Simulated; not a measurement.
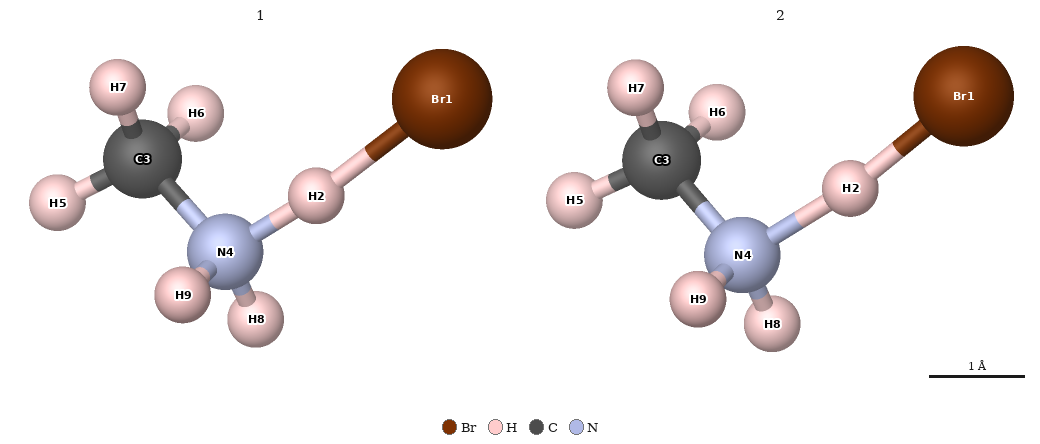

Two geometries of CH6BrN, drawn at one scale. One is the start of a relaxation, the other its converged end. A ball-and-stick model, seen at a tilt.

Level of theory: RKS PBE0-D4/def2-TZVP. Set-up: force threshold 0.005 eV/Å; at most 200 steps.

Question: Which of the two is the end point?

Answer: Structure 1 is the relaxed one. Over 8 accepted moves (9 points after the start) the energy falls by 7.07 kJ/mol. Largest force component: 0.58 eV/Å at the start, 0.0024 eV/Å at the end. The line search rejected the trial step at point 5 of the run, counted from 0. The atom that moves furthest after the best rigid fit is H2 (0.18 Å). Largest moves by element: H 0.18 Å, N 0.04 Å, Br 0.04 Å, C 0.02 Å. Near-neighbour distances that change, for instance: H2–N4 1.428 → 1.206 Å, Br1–H2 1.612 → 1.764 Å, C3–H5 1.110 → 1.090 Å, N4–H8 1.029 → 1.015 Å. Cost: 21 s on 4 threads of Arm Neoverse V1 (shared host).
